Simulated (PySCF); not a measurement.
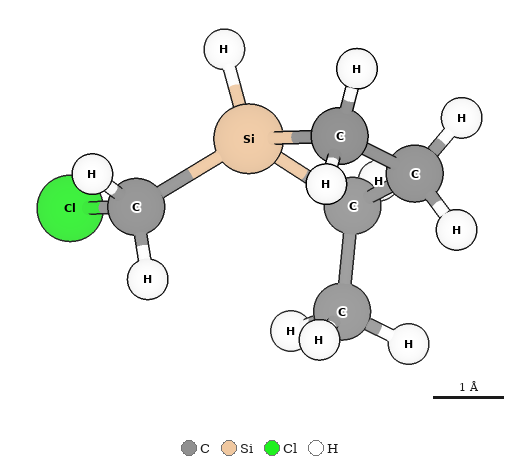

Figure 1. The input geometry (ball-and-stick view, seen at a tilt). Bond lengths as drawn: C–C 1.52 to 1.55 Å, C–Cl 1.78 Å, C–H 1.09 Å, C–Si 1.91 to 1.92 Å and H–Si 1.46 Å.

## Run report: C5H11ClSi, excited-state calculation

C5H11ClSi, computed with TDDFT PBE0/def2-SVPD, vertical, gas phase, core orbitals frozen in the response (PySCF 2.14.0).

The geometry comes from this level: GFN2-xTB.

### The program's output
```
coarse grid: 15504 points
cycle   1  E = -945.7956477227  dE =  5.412e-01  |g| = 4.350e-01  |ddm| = 6.018e+00
cycle   2  E = -945.7663222303  dE =  2.933e-02  |g| = 5.485e-01  |ddm| = 1.472e+00
cycle   3  E = -945.8491871457  dE = -8.286e-02  |g| = 6.098e-02  |ddm| = 7.894e-01
cycle   4  E = -945.8500849743  dE = -8.978e-04  |g| = 2.271e-02  |ddm| = 1.379e-01
cycle   5  E = -945.8502094231  dE = -1.244e-04  |g| = 5.826e-03  |ddm| = 4.201e-02
cycle   6  E = -945.8502179583  dE = -8.535e-06  |g| = 1.600e-03  |ddm| = 1.284e-02
final grid: 138808 points
cycle   7  E = -945.9615098166  dE = -3.885e-05  |g| = 9.320e-03  |ddm| = 1.393e-01
cycle   8  E = -945.9614932757  dE =  1.654e-05  |g| = 1.218e-02  |ddm| = 2.957e-02
cycle   9  E = -945.9615329638  dE = -3.969e-05  |g| = 7.452e-04  |ddm| = 1.655e-02
cycle  10  E = -945.9615331115  dE = -1.477e-07  |g| = 1.597e-04  |ddm| = 1.674e-03
cycle  11  E = -945.9615331176  dE = -6.100e-09  |g| = 5.041e-05  |ddm| = 3.517e-04
cycle  12  E = -945.9615331182  dE = -6.364e-10  |g| = 1.450e-05  |ddm| = 1.167e-04
```

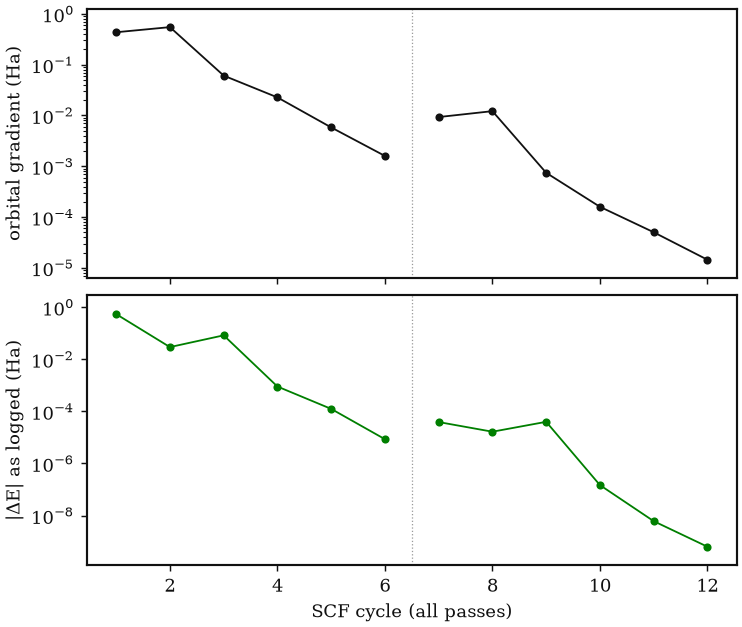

Figure 2. Convergence of the self-consistent field: orbital gradient and size of the energy change against the SCF cycle. The dotted line marks the change from a coarse to the final integration grid. The first 6 cycles use a coarse grid, the final grid takes over at cycle 7, and the field converges after 12 cycles in all.

```
converged SCF energy = -945.9615331182

Static polarisability (au): isotropic 97.767, principal 83.683 93.611 116.007

Singlet excitations
state   eV       nm        f      main configurations
  1   6.3816    194.3   0.02525   H->L 0.78, H-1->L 0.15
  2   6.7011    185.0   0.07615   H-1->L 0.79, H->L 0.17
  3   6.9125    179.4   0.00555   H->L+1 0.81
  4   7.0945    174.8   0.01964   H-1->L+1 0.79
  5   7.1394    173.7   0.00865   H-3->L 0.87
  6   7.1988    172.2   0.00370   H-2->L 0.39, H->L+3 0.23, H-1->L+3 0.14

Triplet excitations (Tamm-Dancoff, eV): 5.8122 6.1053
```

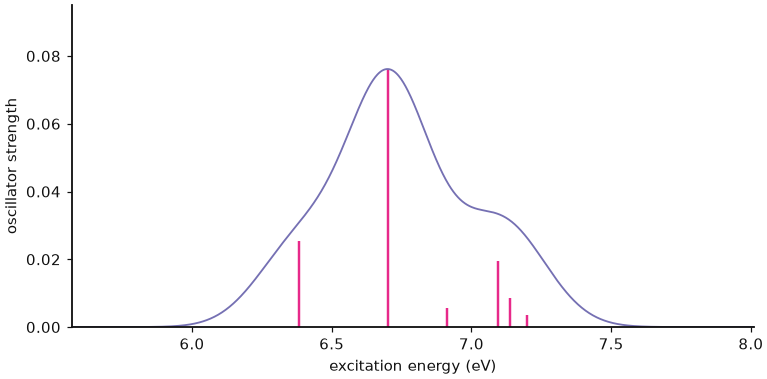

Figure 3. Computed excitations as sticks (degenerate states added up, dark ones marked on the axis), with a Gaussian envelope of 0.35 eV full width at half maximum, scaled to the tallest. Of the 6 states the lowest lies at 6.38 eV (f = 0.025); the strongest line is at 6.70 eV, or 185 nm (f = 0.076).

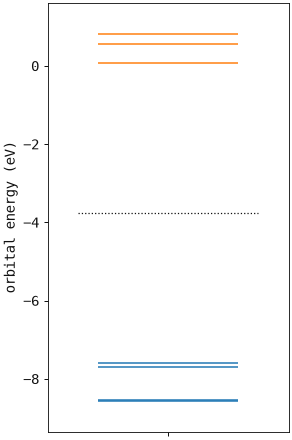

Figure 4. Orbital energies near the frontier; the dotted line parts filled from empty levels, and levels within 0.02 eV of each other stand side by side. Highest filled −7.60 eV, lowest empty 0.07 eV, 7.67 eV apart.

This output came from the following input.

### Input file
```
{"job": {"kind": "uv", "xc": "PBE0", "basis": "def2-SVPD", "nstates": 6, "ntriplets": 2}, "charge": 0, "multiplicity": 1}
C     -0.685966     1.736199    -0.240682
C     -0.543559     0.377401    -0.914620
C     -1.582380    -0.653395    -0.416363
C     -0.690634    -1.537344     0.477596
Si     0.876981    -0.740871    -0.268579
C      2.130587     0.031755     0.947366
Cl     3.391195     0.850560    -0.013410
H     -0.691391     1.631581     0.842464
H      0.137018     2.391156    -0.518274
H     -1.618770     2.213344    -0.539361
H     -0.592664     0.519824    -1.994562
H     -1.986156    -1.228707    -1.247609
H     -2.414676    -0.195864     0.116534
H     -0.840724    -2.602150     0.326206
H     -0.847559    -1.334803     1.535138
H      1.613312    -1.525335    -1.262144
H      2.636529    -0.711934     1.556956
H      1.700097     0.784900     1.601686
```

The first line tells a small driver script what to run in PySCF; the rest is the geometry in Å.

Command:
```bash
OMP_NUM_THREADS=1 python <driver script> task.json out
```

### Key numbers

```csv
quantity,value
outcome,converged
total energy,−945.961533 hartree
HOMO,−7.60 eV
LUMO,0.07 eV
dipole moment,1.91 D
mean polarisability,97.77 a.u.
lowest singlet excitation,6.38 eV
hardware,"1 CPU thread, shared host"
wall time,68 s
peak memory,0.98 GiB
```

Hardware used: one thread of Arm Neoverse N1. The machine was shared with other jobs.
